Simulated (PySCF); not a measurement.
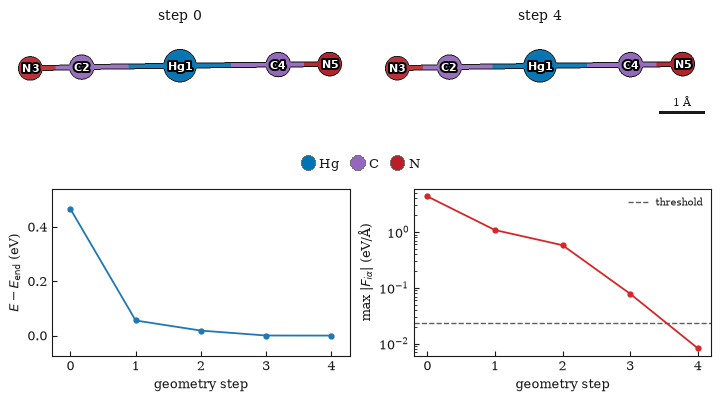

First and last geometry of a relaxation of HgC2N2, with the history of the run. Style: ball-and-stick. Shown at a tilt.

The start comes from GFN2-xTB.

Method: PySCF, PBE0-D3(BJ)/def2-SVP geometry optimisation, gas phase. 

Read the history and describe the run.

Answer. It converged. The energy falls by 0.466 eV in 4 geometry steps. Largest force component: 4.4 eV/Å at the start, 0.0083 eV/Å at the end. The largest moves after the best rigid fit, 0.17 Å, are those of C2 and C4. Largest moves by element: C 0.17 Å, N 0.16 Å. Hg stays in place. Near-neighbour distances that change, for instance: Hg1–C2 2.187 → 2.016 Å, C2–N3 1.144 → 1.160 Å.

Timing: the PBE0-D3(BJ)/def2-SVP geometry optimisation behind this (5 atoms in its input) needed 20 s on one thread (processor not recorded).
